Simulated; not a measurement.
**In (diamond type): how the settings move a single-point run**

How sensitive is a single-point run of In (diamond type) to its settings? A reference run comes first, then one run with altered input.

Method: reference: DFT, PBEsol, all-electron PAW with datasets made for the crystal, scalar-relativistic.

## (1) The structure to begin with

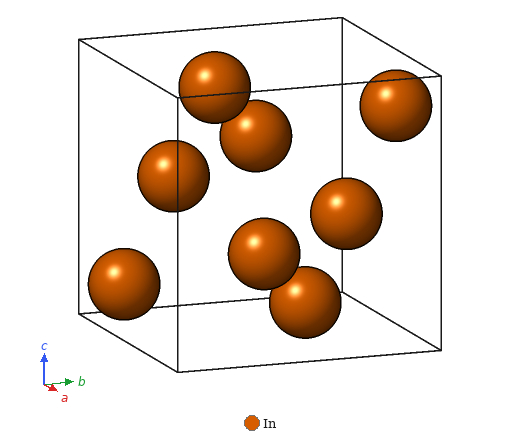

Start, viewed slightly off an axis; indium orange. The cell drawn here is the conventional one.

Coordinates:

```xyz
2
Lattice="0.0000 2.9960 2.9960 2.9960 0.0000 2.9960 2.9960 2.9960 0.0000" Properties=species:S:1:pos:R:3 pbc="T T T"
In   -0.7490   -0.7490   -0.7490
In    0.7490    0.7490    0.7490
```

## (2) Reference

File input.yaml:

```yaml
crystal:
  lattice:
    - [0.0, 2.9960332181, 2.9960332181]
    - [2.9960332181, 0.0, 2.9960332181]
    - [2.9960332181, 2.9960332181, 0.0]
  atoms:
    - { symbol: In, position: [-0.125, -0.125, -0.125] }
    - { symbol: In, position: [0.125, 0.125, 0.125] }
kpoints:
  mp_grid: { grid: [10, 10, 10] }
scf:
  occupations: { method: fermi_dirac, width: 0.08 }
hamiltonian:
  xc: pbesol
  pseudopotentials: { kind: all_electron, datasets: crystal }
output:
  forces: true
  stress: true
  eigenvalues: true
```

On the command line:

```sh
> dft run input.yaml --threads 1 --pin off --max-ram 2048MiB --backend cpu --events-out ev --progress --plain --runs-dir out
```

From the output:

```text
[...]
Basis set: ecut = 280 eV, 537 PW (Γ), exchange–correlation on 48×48×48 points (8 copies of the dense FFT grid, shifted against one another)
[...]
k-points: 47 of 1000
[...]
SCF iter   1: F=—  HF=-319945.812418 eV  |F-HF|=—  |Δ(HF+E_count)|=         —  Δρ=2.62e-2  dr2=3.21e-1  ethr=1.33e-3  ⟨swp⟩=3.8  Hψ=4220  notcnv=0
preconditioner: auto → none  [insulator: Δε(μ)=0.227 eV  Ē_g=16.347 eV  σ=0.080 eV  W_gap=0.60  n_scr=14 (ndim 8)  ℏωp=25.8 eV  f_vac=0.000  D(μ)=0.89/eV (n_scr^D=0)  ε∞_Penn≈3.5]
SCF iter   2: F=—  HF=-319945.732719 eV  |F-HF|=—  |Δ(HF+E_count)|=   7.97e-2  Δρ=8.66e-3  dr2=3.30e-2  ethr=1.24e-3  ⟨swp⟩=2.7  Hψ=1649  notcnv=0  defer=1
[...]
SCF iter   6: F=—  HF=-319945.721540 eV  |F-HF|=—  |Δ(HF+E_count)|=   1.79e-6  Δρ=1.57e-5  dr2=5.92e-8  ethr=4.17e-8  ⟨swp⟩=3.0  Hψ=1569  notcnv=0
SCF iter   7: F=-319945.721540 eV  HF=-319945.721540 eV  |F-HF|=1.98e-9  |Δ(HF+E_count)|=   3.31e-8  Δρ=2.48e-6  dr2=2.64e-9  ethr=2.28e-10  ⟨swp⟩=3.0  Hψ=1704  notcnv=0
[...]
SCF converged after 7 iterations
Free energy (F): -319945.721533 eV
[...]
E sigma→0 (E₀):  -319945.711398 eV
[...]
Fermi energy:    12.351103 eV
[...]
  P = ⅓ Tr σ = 15.3365 GPa (153.365 kbar)
[...]
```

Run time: 7.5 s. Hardware: 1 thread of Arm Neoverse V1, shared host; peak memory 0.44 GiB.

## (3) Changing settings: occupations.method methfessel_paxton, occupations.width 0.3

input.yaml, as its differences from that of step 2:

```diff
@@ -11,3 +11,3 @@
 scf:
-  occupations: { method: fermi_dirac, width: 0.08 }
+  occupations: { method: methfessel_paxton, width: 0.3 }
 hamiltonian:
```

On the command line:

```sh
> dft run input.yaml --threads 1 --pin off --max-ram 2048MiB --backend cpu --events-out ev --progress --plain --runs-dir out
```

The log of the run:

```text
hamiltonian.pseudopotentials.datasets: crystal makes datasets for this crystal and solves the spheres of its atoms anew in each pass: cutoff 280.0 eV, the density's 1120.0 eV; for an error of 0.50 meV an atom under PBE, 1.0 meV for the cell; an energy difference from a run of another recipe may be off by several times the error for the cell, under r2SCAN by more, where some 0.1 meV an atom stays at smaller errors; In in spheres of 1.296 Å, 13 of its electrons in bands, 8 on its site; only band paths and densities of states list, in semicore columns, the levels of the semicore shells that are solved separately: 4s of In, 4p of In
Engine: dft
Pseudopotentials: kind: all_electron
Pseudopotential: In, paw, valence charge 21, recommended cutoff 280 eV (normal), Koelling and Harmon's equation, gaussian nucleus
Functional definition: PBEsol
  exchange = pbesol_x
  correlation = pbesol_c
Crystal: 2 atoms, lattice volume = 53.786 Å³
Basis set: ecut = 280 eV, 537 PW (Γ), exchange–correlation on 48×48×48 points (8 copies of the dense FFT grid, shifted against one another)
Bands: 17, of which v1, the nominal top of the filled ones, is band 13 counted from 1 (12 counted from 0)
Symmetry: 48 space group operations
Space group: Fd-3m (ITA 227), of the structure as read, at distance tolerance 3.8e-5 Å
k-points: 47 of 1000
Non-local potential: In, projectors of the file, l = 0: 1, l = 1: 1, l = 2: 2
PAW form: soft (Blöchl's): semilocal exchange-correlation on the pseudo side does not see the compensation charge
PAW one-centre angular grid: In, 590 points (default); XC on its mesh's 1849 points in the sphere
Initial density: superposition of atomic densities (neutral atoms: chi_scale 0, normalization atom)
Initial wavefunctions: pseudopotential atomic-orbital guess
Functional: x = pbesol(κ = 0.804, μ = 0.12345679012345678), c = pbesol(β = 0.046)
iter 1 solved again at ethr=1.33e-3 eV; its pass at ethr=1.00e-1 eV (dr2=3.47e-1 eV) is discarded
SCF iter   1: F=—  HF=-319945.801173 eV  |F-HF|=—  |Δ(HF+E_count)|=         —  Δρ=2.62e-2  dr2=3.22e-1  ethr=1.33e-3  ⟨swp⟩=3.8  Hψ=4219  notcnv=0
preconditioner: auto → none  [insulator: Δε(μ)=0.227 eV  Ē_g=16.347 eV  σ=0.300 eV  W_gap=0.58  n_scr=14 (ndim 8)  ℏωp=25.8 eV  f_vac=0.000  D(μ)=0.94/eV (n_scr^D=0)  ε∞_Penn≈3.5]
SCF iter   2: F=—  HF=-319945.721290 eV  |F-HF|=—  |Δ(HF+E_count)|=   7.99e-2  S|Δr|=    0.00e0  Δρ=8.66e-3  dr2=3.30e-2  ethr=1.24e-3  ⟨swp⟩=2.7  Hψ=1466  notcnv=0
SCF iter   3: F=—  HF=-319945.710636 eV  |F-HF|=—  |Δ(HF+E_count)|=   1.07e-2  S|Δr|=    0.00e0  Δρ=3.03e-3  dr2=4.78e-3  ethr=1.27e-4  ⟨swp⟩=2.0  Hψ=1773  notcnv=0
iter 4 solved again at ethr=3.51e-7 eV; its pass at ethr=1.84e-5 eV (dr2=9.12e-5 eV) is discarded
SCF iter   4: F=—  HF=-319945.710196 eV  |F-HF|=—  |Δ(HF+E_count)|=   4.40e-4  S|Δr|=    0.00e0  Δρ=6.10e-4  dr2=1.08e-4  ethr=3.51e-7  ⟨swp⟩=2.0  Hψ=3819  notcnv=0
SCF iter   5: F=—  HF=-319945.710153 eV  |F-HF|=—  |Δ(HF+E_count)|=   4.25e-5  S|Δr|=    0.00e0  Δρ=2.14e-4  dr2=1.09e-5  ethr=3.51e-7  ⟨swp⟩=3.0  Hψ=1574  notcnv=0
SCF iter   6: F=—  HF=-319945.710151 eV  |F-HF|=—  |Δ(HF+E_count)|=   1.89e-6  S|Δr|=    0.00e0  Δρ=1.59e-5  dr2=6.02e-8  ethr=4.17e-8  ⟨swp⟩=3.0  Hψ=1575  notcnv=0
SCF iter   7: F=-319945.710151 eV  HF=-319945.710151 eV  |F-HF|=1.98e-9  |Δ(HF+E_count)|=   3.35e-8  S|Δr|=    0.00e0  Δρ=2.50e-6  dr2=2.72e-9  ethr=2.31e-10  ⟨swp⟩=3.0  Hψ=1709  notcnv=0
SCF 1 converged in 7 iterations: F = -319945.710145 eV  dr2 = 2.72e-9
  Residual-converged pass: ⟨swp⟩=3.0  Hψ=1744  notcnv=0  max |occ|·‖R‖ = 4.9e-6 eV (tolerance 5.3e-6 eV)  dr2=2.33e-9  dr2_onsite=1.40e-9  max |Δocc| = 6.9e-7
SCF converged after 7 iterations
Stability not checked: this state was not tested for a lower state beside it, because cold or Methfessel-Paxton smearing, or corrected tetrahedra, fill the levels in a way that the test cannot read (fill_not_monotonic; see scf.lower_state_search)
Free energy (F): -319945.710145 eV
Harris-Foulkes:  -319945.710145 eV  (|F-HF|=1.98e-9)
Internal energy: -319945.713693 eV  (E = F + TS)
E sigma→0 (E₀):  -319945.711032 eV
Entropy (-TS):   0.003548 eV (1.774 meV/atom)
Past the cutoff: the bands carry plane waves up to 1.75 times it, of which those up to 1.5 times it add -0.000509 eV an atom, each by itself; the spheres take 0.000872 eV an atom off the energy for waves past 1.75 times it
By the cutoff:   a pressure is off by up to 0.011 GPa (1.2 times the spheres' own share and the shells' term, over an atom's volume, and 0.004 GPa: a bound that held against runs at twice the plane waves)
Past the cutoffs: a stress includes 0.0019 GPa for waves and charges beyond them, in addition to the slope of what the spheres take
In the spheres:  the bands' charges fall short by 5.0e-7 e at most (sound up to 1e-3), those of shells solved beside the bands by 1.7e-7 e (sound up to 5e-4)
Fermi energy:    12.353043 eV
--- Per-component energies (eV) ---
  The terms above E_closure are by the made datasets' own strengths, without shells solved beside the bands.
--- Forces (eV/Å), atoms counted from 1 ---
  atom   1  In     0.00000000    -0.00000000     0.00000000
  atom   2  In     0.00000000    -0.00000000    -0.00000000
  max |Σ_I F_I| component: 2.20e-17 eV/Å
--- Stress (GPa, compression-positive) ---
       15.288971       0.000000       0.000000
       -0.000000      15.288971      -0.000000
        0.000000       0.000000      15.288971
  P = ⅓ Tr σ = 15.2890 GPa (152.890 kbar)
  It holds what live shells' own plane waves past their cutoff add
--- Band table (eV; the first three rows and the last of 47) ---
  k-point 0: bands = ["-2.7652", "-2.7652", "-2.7652", "-2.6571", "-2.6571", "-1.8056", "-1.8056", "-1.8056", "-1.6364", "-1.6364", "2.7379", "15.7699", "15.7699", "15.7699", "17.2818"]
  k-point 1: bands = ["-2.7932", "-2.7932", "-2.7609", "-2.6181", "-2.6181", "-1.8224", "-1.8224", "-1.8179", "-1.6243", "-1.6243", "2.8728", "14.1240", "15.3727", "15.3727", "17.0972"]
  k-point 2: bands = ["-2.8284", "-2.8284", "-2.7499", "-2.5570", "-2.5570", "-1.8528", "-1.8528", "-1.8504", "-1.6036", "-1.6036", "3.2750", "11.9735", "14.7525", "14.7525", "16.7250"]
  k-point 46: bands = ["-2.9450", "-2.9450", "-2.4646", "-2.4646", "-2.1872", "-2.1872", "-2.0468", "-2.0468", "-1.4674", "-1.4674", "7.2469", "7.2469", "10.6832", "10.6832", "17.9633"]
```

Run time: 7.5 s. Hardware: 1 thread of Arm Neoverse V1, shared host; peak memory 0.44 GiB.

Changing the smearing leaves the energy as it was (+0.2 meV/atom).

## (4) Side by side

```
                                                           run     ending        energy change  pressure (GPa)  gap (eV)  force (eV/Å)  cycles   time
                                                     reference  converged                    0            15.3      0.00          0.00       7  7.5 s
1: occupations.method methfessel_paxton, occupations.width 0.3  converged  +0.2 meV/atom (σ→0)            15.3      0.00          0.00       7  7.5 s
```

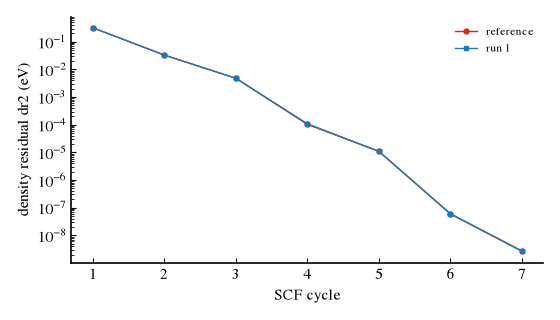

Residual by cycle in the longest SCF loop of each run; runs are numbered as in the table.

**Reading.** Changing the smearing hardly moves the energy: +0.2 meV/atom. The structure is not at rest: the sound run finds 15 GPa, so these are no properties of the relaxed crystal. 
